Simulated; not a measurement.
## Dielectric response of Li2S (111) films

Wanted: ε of antifluorite Li2S (111) by finite fields on slabs, and the band edges against the vacuum where run.

Main program and level: unnamed code; plane-wave DFT, PBE, built-in PAW (set soft_1); PAW set soft_1, in the first sound run; inputs show where later runs differ.

## 1. The structure

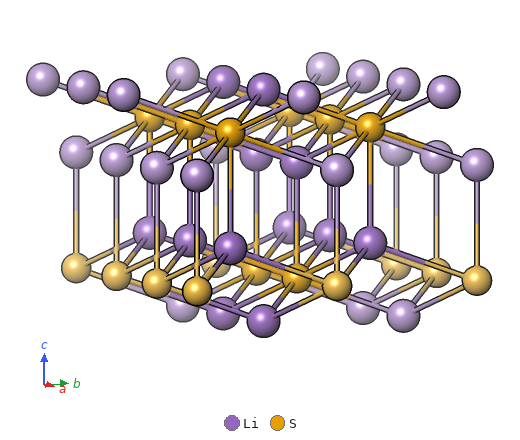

The cell as given, from the side, with the c axis up (lithium purple, sulfur orange). 2×1×1 cells are drawn. Some periodic images of atoms are drawn too.

The cell holds 6 atoms: 4 Li and 2 S. Its edges and angles: a = 4.045 Å, b = 4.045 Å, c = 22.954 Å, α = 90.0°, β = 90.0°, γ = 120.0°. It derives from Li2S (antifluorite Li2S). Vacuum lies along c.

## 2. Relaxation, 6 atoms, units 2

The structure is relaxed first, because levels and dipoles at a surface follow the positions of the outer atoms.

Input file input.yaml:

```yaml
crystal:
  lattice:
    - [4.04465079, 0.0, 0.0]
    - [-2.02232539, 3.50277033, 0.0]
    - [0.0, 0.0, 22.9536653096]
  atoms:
    - { symbol: Li, position: [0.66666667, 0.33333333, 0.392094242] }
    - { symbol: S, position: [0.33333333, 0.66666667, 0.428062828] }
    - { symbol: Li, position: [0.0, 0.0, 0.464031414] }
    - { symbol: Li, position: [0.33333333, 0.66666667, 0.535968586] }
    - { symbol: S, position: [0.0, 0.0, 0.571937172] }
    - { symbol: Li, position: [0.66666667, 0.33333333, 0.607905758] }
kpoints:
  mp_grid: { grid: [6, 6, 1] }
hamiltonian:
  xc: pbe
  pseudopotentials: { kind: paw, paw: { folder: soft_1 } }
scf:
  occupations: { method: fixed }
  convergence: { dr2_threshold: 1.0e-09 }
efield:
  axis: 3
  dipole_correction: true
  ramp_position: 0.97
  ramp_width: 0.06
relax:
  f_tol: 0.003
  max_steps: 100
output:
  eigenvalues: true
  write_potential: true
  write_density: true
  volumetric_format: npy
```

Run with:

```sh
$ dft run input.yaml --threads 4 --pin off --max-ram 8192MiB --backend cpu --events-out ev --progress --plain --runs-dir out
```

Numbers of over 12 decimals in the logs are rounded to 6 here.

The program printed:

```text
Engine: dft, x86_64-unknown-linux-gnu
Pseudopotentials: kind: paw
Pseudopotential: Li, paw, valence charge 3, recommended cutoff 420 eV (normal), soft_1/Li.paw
Pseudopotential: S, paw, valence charge 6, recommended cutoff 420 eV (normal), soft_1/S.paw
Functional definition: PBE
  parameter kappa = 0.804
  parameter beta = 0.066725
  exchange = pbe_x(kappa = kappa, mu = beta*pi^2/3)
  correlation = pbe_c(beta = beta)
Crystal: 6 atoms, lattice volume = 325.196 Å³
Basis set: ecut = 420 eV, 6353 PW (Γ), exchange–correlation on 60×60×320 points (8 copies of the dense FFT grid, shifted against one another)
Bands: 18, of which v1, the nominal top of the filled ones, is band 12 counted from 1 (11 counted from 0)
Symmetry: 6 space group operations
k-points: 7 of 36 (time reversal used)
Non-local potential: Li, projectors of the file, l = 0: 3, l = 1: 2, l = 2: 1
Non-local potential: S, projectors of the file, l = 0: 2, l = 1: 2, l = 2: 1
PAW form: soft (Blöchl's): semilocal exchange-correlation on the pseudo side does not see the compensation charge
PAW one-centre angular grid: Li, 110 points (default); XC on 96 Gauss nodes
PAW one-centre angular grid: S, 110 points (default); XC on 64 Gauss nodes
Initial density: superposition of atomic densities (neutral atoms: chi_scale 0, normalization atom)
Initial wavefunctions: pseudopotential atomic-orbital guess
Functional: x = pbe(κ = 0.804, μ = 0.219515), c = pbe(β = 0.066725)
SCF iter   1: F=—  HF=-2632.334091 eV  |F-HF|=—  |Δ(HF+E_count)|=         —  Δρ=2.04e-2  dr2=5.53e0  ethr=3.10e-3  p=0.000 e·Å  D=3.26e-14 V/Å  ΔV_dip=-0.00 eV  dr2_dipole=2.28e-10  V_vac-E_F(+/−)=10.17/10.17 eV  ⟨swp⟩=6.3  Hψ=693  notcnv=0  defer=22
efield: sawtooth ramp at fractional position 0.9700 (set: `efield.ramp_position`, or a place that a band, a saddle search or an elastic batch's reference lends), width 0.0600; the density the first Hamiltonian is built on has a dipole p = 0.000 e·Å; the dipole correction subtracts the counter field D = 3.26e-14 V/Å, which shifts the + side's vacuum level by -0.00 eV against the − side's; the planar-averaged density in the ramp window peaks in size at 1.2e-7 e/Å³
preconditioner: auto → none  [insulator: Δε(μ)=4.895 eV  Ē_g=10.726 eV  n_scr=12 (ndim 8)  ℏωp=8.2 eV  f_vac=0.575  ε∞_Penn≈1.6]
SCF iter   2: F=—  HF=-2630.609119 eV  |F-HF|=—  |Δ(HF+E_count)|=    1.72e0  Δρ=1.18e-2  dr2=1.21e0  ethr=3.10e-3  p=-0.000 e·Å  D=-7.96e-6 V/Å  ΔV_dip=0.00 eV  dr2_dipole=2.32e-11  V_vac-E_F(+/−)=4.57/4.57 eV  ⟨swp⟩=4.4  Hψ=350  notcnv=0  defer=27  κ⁻¹=1.0e0(r=1)
density mixer auto → broyden: gapped, with few screened modes (density of states about μ 0.02 of a free-electron gas's, 12 screened modes)
SCF iter   3: F=—  HF=-2630.376624 eV  |F-HF|=—  |Δ(HF+E_count)|=   2.32e-1  Δρ=4.58e-3  dr2=1.88e-1  ethr=3.10e-3  p=-0.000 e·Å  D=-6.09e-6 V/Å  ΔV_dip=0.00 eV  dr2_dipole=2.16e-10  V_vac-E_F(+/−)=5.25/5.25 eV  ⟨swp⟩=3.0  Hψ=207  notcnv=0  defer=26  κ⁻¹=4.1e-2(r=2)
SCF iter   4: F=—  HF=-2630.349125 eV  |F-HF|=—  |Δ(HF+E_count)|=   2.75e-2  Δρ=1.91e-3  dr2=2.10e-2  ethr=7.82e-4  p=0.000 e·Å  D=1.88e-6 V/Å  ΔV_dip=-0.00 eV  dr2_dipole=1.10e-10  V_vac-E_F(+/−)=4.35/4.35 eV  ⟨swp⟩=2.4  Hψ=219  notcnv=0  defer=26  κ⁻¹=6.2e-3(r=3)
SCF iter   5: F=—  HF=-2630.351906 eV  |F-HF|=—  |Δ(HF+E_count)|=   2.78e-3  Δρ=3.96e-4  dr2=1.10e-3  ethr=8.75e-5  p=-0.000 e·Å  D=-3.39e-6 V/Å  ΔV_dip=0.00 eV  dr2_dipole=1.71e-10  V_vac-E_F(+/−)=4.06/4.06 eV  ⟨swp⟩=2.6  Hψ=177  notcnv=0  defer=27  κ⁻¹=1.3e-4(r=4)
SCF iter   6: F=—  HF=-2630.352114 eV  |F-HF|=—  |Δ(HF+E_count)|=   2.07e-4  Δρ=1.10e-4  dr2=1.69e-4  ethr=4.58e-6  p=0.000 e·Å  D=7.85e-6 V/Å  ΔV_dip=-0.00 eV  dr2_dipole=1.01e-9  V_vac-E_F(+/−)=4.11/4.11 eV  ⟨swp⟩=2.7  Hψ=193  notcnv=0  defer=27  κ⁻¹=3.8e-6(r=5)
SCF iter   7: F=—  HF=-2630.352116 eV  |F-HF|=—  |Δ(HF+E_count)|=   2.09e-6  Δρ=3.71e-5  dr2=2.37e-5  ethr=7.03e-7  p=-0.000 e·Å  D=-1.60e-5 V/Å  ΔV_dip=0.00 eV  dr2_dipole=4.27e-9  V_vac-E_F(+/−)=4.08/4.08 eV  ⟨swp⟩=2.0  Hψ=162  notcnv=0  defer=27  κ⁻¹=1.1e-7(r=6)
SCF iter   8: F=—  HF=-2630.352111 eV  |F-HF|=—  |Δ(HF+E_count)|=   4.83e-6  Δρ=4.53e-6  dr2=1.05e-7  ethr=9.86e-8  p=0.000 e·Å  D=2.74e-5 V/Å  ΔV_dip=-0.00 eV  dr2_dipole=1.24e-8  V_vac-E_F(+/−)=4.09/4.09 eV  ⟨swp⟩=2.0  Hψ=152  notcnv=0  defer=26  κ⁻¹=2.7e-8(r=7)
SCF iter   9: F=—  HF=-2630.352122 eV  |F-HF|=—  |Δ(HF+E_count)|=   1.10e-5  Δρ=1.83e-6  dr2=3.44e-8  ethr=4.36e-10  p=-0.000 e·Å  D=-2.25e-5 V/Å  ΔV_dip=0.00 eV  dr2_dipole=8.54e-9  V_vac-E_F(+/−)=4.09/4.09 eV  ⟨swp⟩=3.0  Hψ=222  notcnv=0  defer=19  κ⁻¹=6.4e-9(r=8)
SCF iter  10: F=—  HF=-2630.352122 eV  |F-HF|=—  |Δ(HF+E_count)|=   6.42e-9  Δρ=8.32e-7  dr2=1.90e-8  ethr=1.43e-10  p=0.000 e·Å  D=6.18e-7 V/Å  ΔV_dip=-0.00 eV  dr2_dipole=1.08e-11  V_vac-E_F(+/−)=4.09/4.09 eV  ⟨swp⟩=2.0  Hψ=158  notcnv=0  defer=19  κ⁻¹=1.1e-9(r=8)
SCF iter  11: F=-2630.352122 eV  HF=-2630.352122 eV  |F-HF|=3.92e-10  |Δ(HF+E_count)|=   1.92e-9  Δρ=3.32e-7  dr2=5.90e-10  ethr=4.17e-12  p=-0.000 e·Å  D=-3.80e-7 V/Å  ΔV_dip=0.00 eV  dr2_dipole=1.27e-12  V_vac-E_F(+/−)=4.09/4.09 eV  ⟨swp⟩=17.9  Hψ=1175  notcnv=0
SCF 1 converged in 11 iterations: F = -2630.352122 eV  dr2 = 5.90e-10
  greatest PAW one-centre occupation: 1.000 electrons in one spin orbital (limit 2), on the Li atom at site 5 (counted from 0), in its partial waves of l = 0
relax step   1: F+E_penalty+E_count = -2630.35212180 eV  Δ(F+E_penalty+E_count) = +0.000e0 eV  max|allowed force component| = 3.916e-1 eV/Å  Δτ_max = 0.0000 Å  (11 SCF iters, accepted)
Initial density: handed on by an earlier stage of this run
Initial wavefunctions: those handed on with the density
iter 1 solved again at ethr=7.26e-5 eV; its pass at ethr=3.10e-3 eV (dr2=1.74e-2 eV) is discarded
SCF iter   1: F=—  HF=-2630.408217 eV  |F-HF|=—  |Δ(HF+E_count)|=         —  Δρ=1.52e-3  dr2=1.69e-2  ethr=7.26e-5  p=-0.000 e·Å  D=-3.80e-7 V/Å  ΔV_dip=0.00 eV  dr2_dipole=2.70e-13  V_vac-E_F(+/−)=4.32/4.32 eV  ⟨swp⟩=2.7  Hψ=629  notcnv=0  defer=26
efield: sawtooth ramp at fractional position 0.9700 (set: `efield.ramp_position`, or a place that a band, a saddle search or an elastic batch's reference lends), width 0.0600; the density the first Hamiltonian is built on has a dipole p = -0.000 e·Å; the dipole correction subtracts the counter field D = -3.80e-7 V/Å, which shifts the + side's vacuum level by +0.00 eV against the − side's; the planar-averaged density in the ramp window peaks in size at 7.8e-7 e/Å³
[...]
SCF iter   3: F=—  HF=-2630.424885 eV  |F-HF|=—  |Δ(HF+E_count)|=   2.24e-6  Δρ=5.66e-5  dr2=2.13e-5  ethr=3.58e-7  p=-0.000 e·Å  D=-9.01e-7 V/Å  ΔV_dip=0.00 eV  dr2_dipole=4.09e-11  V_vac-E_F(+/−)=4.80/4.80 eV  ⟨swp⟩=2.0  Hψ=155  notcnv=0  defer=20  κ⁻¹=1.4e-1(r=2)
SCF iter   4: F=—  HF=-2630.424889 eV  |F-HF|=—  |Δ(HF+E_count)|=   4.29e-6  Δρ=1.27e-5  dr2=3.91e-7  ethr=8.87e-8  p=0.000 e·Å  D=1.85e-6 V/Å  ΔV_dip=-0.00 eV  dr2_dipole=1.95e-11  V_vac-E_F(+/−)=4.79/4.79 eV  ⟨swp⟩=2.3  Hψ=161  notcnv=0  defer=19  κ⁻¹=4.9e-3(r=3)
SCF iter   5: F=—  HF=-2630.424903 eV  |F-HF|=—  |Δ(HF+E_count)|=   1.36e-5  Δρ=4.94e-6  dr2=5.40e-8  ethr=1.63e-9  p=-0.000 e·Å  D=-7.03e-7 V/Å  ΔV_dip=0.00 eV  dr2_dipole=3.38e-11  V_vac-E_F(+/−)=4.79/4.79 eV  ⟨swp⟩=2.0  Hψ=167  notcnv=0  defer=10  κ⁻¹=5.9e-4(r=4)
SCF iter   6: F=—  HF=-2630.424903 eV  |F-HF|=—  |Δ(HF+E_count)|=   3.90e-8  Δρ=1.05e-6  dr2=2.82e-9  ethr=2.25e-10  p=0.000 e·Å  D=3.01e-6 V/Å  ΔV_dip=-0.00 eV  dr2_dipole=8.20e-11  V_vac-E_F(+/−)=4.79/4.79 eV  ⟨swp⟩=2.1  Hψ=171  notcnv=0  defer=10  κ⁻¹=2.5e-5(r=5)
SCF iter   7: F=-2630.424903 eV  HF=-2630.424903 eV  |F-HF|=6.89e-10  |Δ(HF+E_count)|=   2.49e-9  Δρ=3.32e-7  dr2=9.95e-10  ethr=4.17e-12  p=-0.000 e·Å  D=-3.19e-6 V/Å  ΔV_dip=0.00 eV  dr2_dipole=2.53e-10  V_vac-E_F(+/−)=4.79/4.79 eV  ⟨swp⟩=15.0  Hψ=887  notcnv=0
SCF 3 converged in 7 iterations: F = -2630.424903 eV  dr2 = 9.95e-10
  greatest PAW one-centre occupation: 1.000 electrons in one spin orbital (limit 2), on the Li atom at site 0 (counted from 0), in its partial waves of l = 0
relax step   3: F+E_penalty+E_count = -2630.42490278 eV  Δ(F+E_penalty+E_count) = -1.767e-3 eV  max|allowed force component| = 1.638e-2 eV/Å  Δτ_max = 0.0217 Å  (7 SCF iters, accepted)
[...]
relax step   4: F+E_penalty+E_count = -2630.42502829 eV  Δ(F+E_penalty+E_count) = -1.255e-4 eV  max|allowed force component| = 3.659e-3 eV/Å  Δτ_max = 0.0060 Å  (7 SCF iters, accepted)
SCF iter   1: F=—  HF=-2630.425025 eV  |F-HF|=—  |Δ(HF+E_count)|=         —  Δρ=1.72e-5  dr2=4.83e-6  ethr=8.13e-7  p=0.000 e·Å  D=4.69e-6 V/Å  ΔV_dip=-0.00 eV  dr2_dipole=2.63e-10  V_vac-E_F(+/−)=4.77/4.77 eV  ⟨swp⟩=2.7  Hψ=294  notcnv=0  defer=25
efield: sawtooth ramp at fractional position 0.9700 (set: `efield.ramp_position`, or a place that a band, a saddle search or an elastic batch's reference lends), width 0.0600; the density the first Hamiltonian is built on has a dipole p = 0.000 e·Å; the dipole correction subtracts the counter field D = 4.69e-6 V/Å, which shifts the + side's vacuum level by -0.00 eV against the − side's; the planar-averaged density in the ramp window peaks in size at 6.7e-7 e/Å³
preconditioner: auto → none  [insulator: Δε(μ)=3.578 eV  Ē_g=9.199 eV  n_scr=12 (ndim 8)  ℏωp=8.2 eV  f_vac=0.658  ε∞_Penn≈1.8]
SCF iter   2: F=—  HF=-2630.425026 eV  |F-HF|=—  |Δ(HF+E_count)|=   1.04e-6  Δρ=1.30e-5  dr2=2.67e-6  ethr=2.01e-8  p=-0.000 e·Å  D=-3.86e-6 V/Å  ΔV_dip=0.00 eV  dr2_dipole=2.80e-10  V_vac-E_F(+/−)=4.78/4.78 eV  ⟨swp⟩=2.0  Hψ=223  notcnv=0  defer=10  κ⁻¹=1.0e0(r=1)
density mixer auto → broyden: gapped, with few screened modes (density of states about μ 0.00 of a free-electron gas's, 12 screened modes)
SCF iter   3: F=—  HF=-2630.425037 eV  |F-HF|=—  |Δ(HF+E_count)|=   1.10e-5  Δρ=4.60e-6  dr2=8.65e-8  ethr=1.11e-8  p=0.000 e·Å  D=1.29e-6 V/Å  ΔV_dip=-0.00 eV  dr2_dipole=1.68e-11  V_vac-E_F(+/−)=4.78/4.78 eV  ⟨swp⟩=2.0  Hψ=155  notcnv=0  defer=10  κ⁻¹=6.9e-3(r=2)
SCF iter   4: F=—  HF=-2630.425037 eV  |F-HF|=—  |Δ(HF+E_count)|=   3.06e-8  Δρ=1.22e-6  dr2=4.35e-9  ethr=3.60e-10  p=-0.000 e·Å  D=-2.34e-6 V/Å  ΔV_dip=0.00 eV  dr2_dipole=1.01e-10  V_vac-E_F(+/−)=4.78/4.78 eV  ⟨swp⟩=2.0  Hψ=170  notcnv=0  defer=10  κ⁻¹=1.8e-4(r=3)
SCF iter   5: F=—  HF=-2630.425037 eV  |F-HF|=—  |Δ(HF+E_count)|=  6.54e-10  Δρ=6.28e-7  dr2=1.05e-9  ethr=4.17e-12  p=0.000 e·Å  D=1.68e-6 V/Å  ΔV_dip=-0.00 eV  dr2_dipole=3.79e-11  V_vac-E_F(+/−)=4.78/4.78 eV  ⟨swp⟩=12.1  Hψ=803  notcnv=0  κ⁻¹=6.2e-5(r=4)
iter 6 did not close the SCF: its close was put off until two iterations running show no level that it waits for move by more than its bar (scf_convergence_deferred on its scf_iter line)
SCF iter   6: F=-2630.425037 eV  HF=-2630.425037 eV  |F-HF|=4.04e-10  |Δ(HF+E_count)|=  4.48e-10  Δρ=1.94e-7  dr2=4.44e-10  ethr=4.17e-12  p=-0.000 e·Å  D=-2.21e-6 V/Å  ΔV_dip=0.00 eV  dr2_dipole=9.11e-11  V_vac-E_F(+/−)=4.78/4.78 eV  ⟨swp⟩=9.1  Hψ=715  notcnv=0  κ⁻¹=5.6e-5(r=5)
SCF iter   7: F=-2630.425037 eV  HF=-2630.425037 eV  |F-HF|=3.64e-12  |Δ(HF+E_count)|=  6.46e-11  Δρ=6.76e-8  dr2=1.74e-11  ethr=1.85e-12  p=0.000 e·Å  D=1.62e-7 V/Å  ΔV_dip=-0.00 eV  dr2_dipole=5.36e-16  V_vac-E_F(+/−)=4.78/4.78 eV  ⟨swp⟩=5.9  Hψ=605  notcnv=0
SCF 5 converged in 7 iterations: F = -2630.425037 eV  dr2 = 1.74e-11
relax step   5: F+E_penalty+E_count = -2630.42503658 eV  Δ(F+E_penalty+E_count) = -8.291e-6 eV  max|allowed force component| = 1.741e-4 eV/Å  Δτ_max = 0.0013 Å  (7 SCF iters, accepted)
SCF converged after 7 iterations
Stability not checked: this state was not tested for a lower state beside it, because the mixer in use, unlike msr1, does not test its closes by its own steps (another_mixer; see scf.mixing.algorithm and scf.lower_state_search)
Free energy (F): -2630.425037 eV
Harris-Foulkes:  -2630.425037 eV  (|F-HF|=3.64e-12)
Internal energy: -2630.425037 eV  (E = F + TS)
E sigma→0 (E₀):  -2630.425037 eV
Fermi energy:    -2.776577 eV
Dipole field:    D = 0.000000 V/Å  (p = 0.000000 e·Å, saw-weighted, corrected)
Work function:   Φ+ = 4.7784 eV   Φ− = 4.7784 eV
Levels:          The Fermi level and band energies are counted from a zero that moves with the ramp; work functions are not
--- Per-component energies (eV) ---
  E_band       = -475.295534
  E_kinetic    = 279.091869
  E_local      = -8397.036904  (includes V_loc(G=0)·N_el)
  E_nonlocal   = -10.163770
  E_hartree    = 3978.294922
  E_xc         = -215.768843
  E_vxc        = -214.325479  (∫ρ·V_xc dr)
  E_paw        = -1313.440136  (= ΣΔE_a)
  E_vpaw       = -89.452028  (= ΣTr[D̂ρ^β])
  E_aug_tail   = 0.001035  (compensation charges beyond the density's cutoff)
  E_efield     = 0.000000  (sawtooth field / dipole correction)
  E_vefield    = 0.000000  (∫n·V_field dr)
  E_ewald      = 3048.596790
  E_smearing   = -0.000000  (= −TS)
  E_closure    = 0.000000  (closes the sum)
  Σ components = -2630.425037   (vs F -2630.425037, Δ=0.00e0)
--- Forces (eV/Å), atoms counted from 1 ---
  atom   1  Li     0.00000000     0.00000000     0.00017329
  atom   2  S      0.00000000     0.00000000     0.00000230
  atom   3  Li     0.00000000    -0.00000000    -0.00005267
  atom   4  Li     0.00000000     0.00000000     0.00005022
  atom   5  S     -0.00000000    -0.00000000     0.00000097
  atom   6  Li    -0.00000000    -0.00000000    -0.00017409
  max |Σ_I F_I| component: 1.24e-8 eV/Å
--- Band table (eV; the first three rows and the last of 7) ---
  k-point 0: bands = [... 8 lower, -3.0146, -3.0146, -2.7766, -2.7766, 0.8021, 1.2590, 2.0688, 2.6122, ... 2 higher]
  k-point 1: bands = [... 8 lower, -3.3933, -3.2772, -3.1659, -2.9467, 1.2093, 1.4711, 2.4379, 2.8111, ... 2 higher]
  k-point 2: bands = [... 8 lower, -4.0132, -3.6900, -3.2696, -3.1290, 1.6036, 2.1419, 2.4324, 3.3222, ... 2 higher]
  k-point 6: bands = [... 8 lower, -4.6259, -4.1124, -3.4091, -3.4091, 2.1826, 3.5426, 3.5426, 3.6160, ... 2 higher]
--- Relaxed structure (5 steps of the walk, 5 accepted, 0 SCFs on fresh bases) ---
  F+E_penalty+E_count = -2630.42503658 eV   max|allowed force component| = 1.741e-4 eV/Å
  atoms:
    - { symbol: Li, position: [0.666667, 0.333333, 0.399642] }
    - { symbol: S, position: [0.333333, 0.666667, 0.427186] }
    - { symbol: Li, position: [2.6639902134800195e-19, -2.6639902134799834e-19, 0.465300] }
    - { symbol: Li, position: [0.333333, 0.666667, 0.534700] }
    - { symbol: S, position: [1.8408055522737049e-19, -1.8408055522736642e-19, 0.572814] }
    - { symbol: Li, position: [0.666667, 0.333333, 0.600358] }
```

Wall time 5.3 s (4 threads of Intel Xeon Platinum 8559C (Emerald Rapids), shared host); peak memory 0.6 GiB.

Step by step:

```csv
step,energy less that of the first step (eV),largest force component (eV/Å)
1,0.0000,0.3916
2,-0.0710,0.0503
3,-0.0728,0.0164
4,-0.0729,0.0037
5,-0.0729,0.0002
```

The run keeps the 6 symmetry operations that it works with, so distortions that break them were not tested.

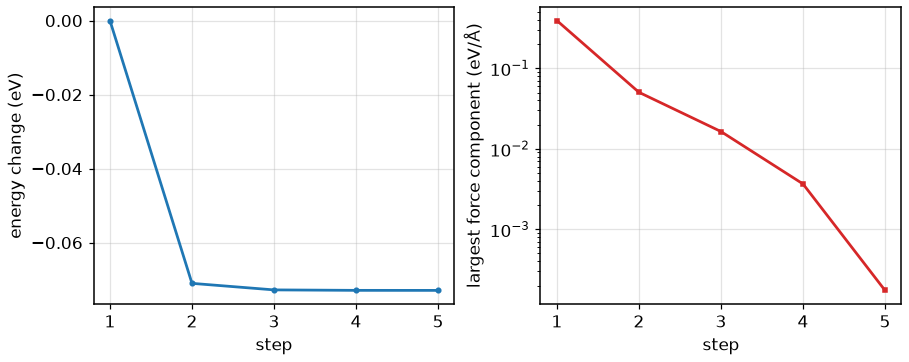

Energy and largest force along the relaxation.

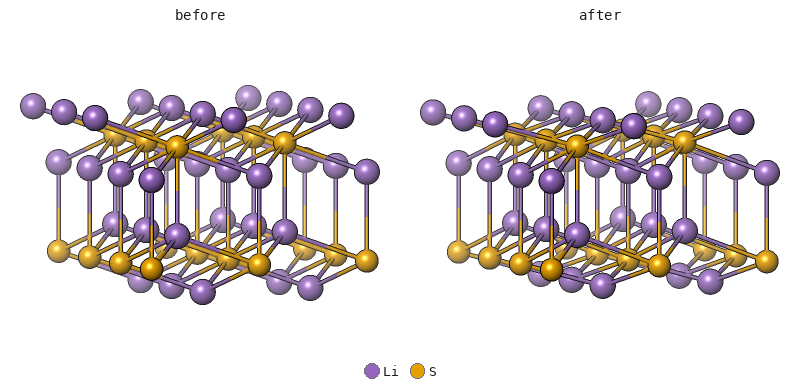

The structure before and after the relaxation, drawn at the same scale.

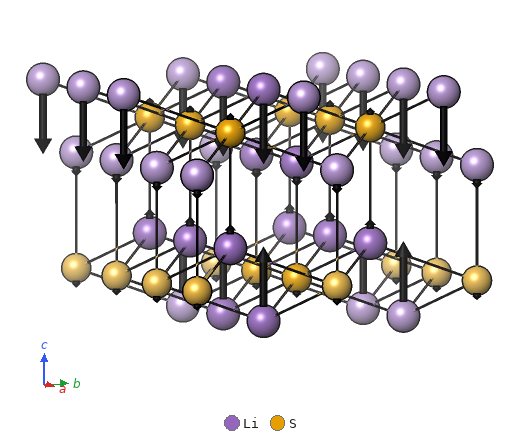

Displacements in the relaxation, exaggerated; the longest in the cell stands for 0.17 Å. 2×1×1 cells are drawn. Some periodic images of atoms are drawn too.

The atoms that moved most (Å):

```
atom     dx     dy      dz  length
 Li1  0.000  0.000   0.173   0.173
 Li6  0.000  0.000  -0.173   0.173
 Li3  0.000  0.000   0.029   0.029
 Li4  0.000  0.000  -0.029   0.029
  S2  0.000  0.000  -0.020   0.020
  S5  0.000  0.000   0.020   0.020
```

Final coordinates:

```xyz
6
Lattice="4.0447 0.0000 0.0000 -2.0223 3.5028 0.0000 0.0000 0.0000 22.9537" Properties=species:S:1:pos:R:3
Li    2.0223    1.1676    9.1732
S     0.0000    2.3352    9.8055
Li    0.0000    0.0000   10.6803
Li    0.0000    2.3352   12.2733
S     0.0000    0.0000   13.1482
Li    2.0223    1.1676   13.7804
```

Numbers from this step:

```
gap on the k-mesh             : 3.579 eV
dipole along the normal       : 2.48e-7 e·Å
ionisation energy, upper face : 4.778 eV
electron affinity, upper face : 1.200 eV
```

Running mean over 3.302 Å of the planar mean; the ramp of the sawtooth is left out. Electron's electrostatic potential energy less the highest filled level against z:

```csv
z (Å),electron's electrostatic potential energy less the highest filled level (eV)
4,4.78
5,4.78
6,4.76
7,4.53
8,2.51
9,0.0768
10,-0.756
11,-0.889
12,-0.904
13,-0.739
14,0.156
15,2.64
16,4.56
17,4.76
18,4.78
19,4.78
```

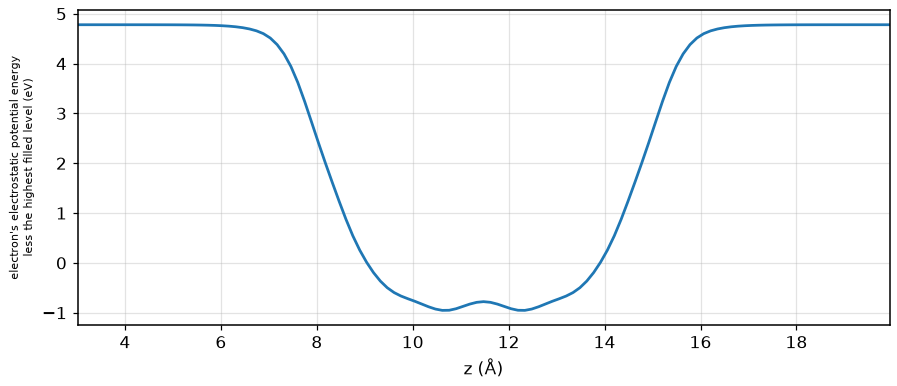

Electron's electrostatic potential energy less the highest filled level, plotted against z.

The relaxation took 5 steps and lowered the energy by 0.073 eV; the largest force on the free atoms ends at 1.7e-4 eV/Å.

The gap is 3.58 eV, with the valence edge 4.78 eV and the conduction edge 1.20 eV under the upper vacuum level.

(Part 1 of 5 ends here.)

[Logs are printed without paths, hosts, clocks, repeated set-up lines and the standing remarks that a program may print on its own settings, such as how far it seeks lower states.]

[Hosts, paths, dates, database ids (printed as entryN), source tags and the programs' standing remarks are cut or masked in the printed files.]

[Maps of the electrostatic potential energy from the program leave out the sawtooth potential of an applied field or a dipole correction, so their vacuum need not be flat; planar profiles and work functions include it.]
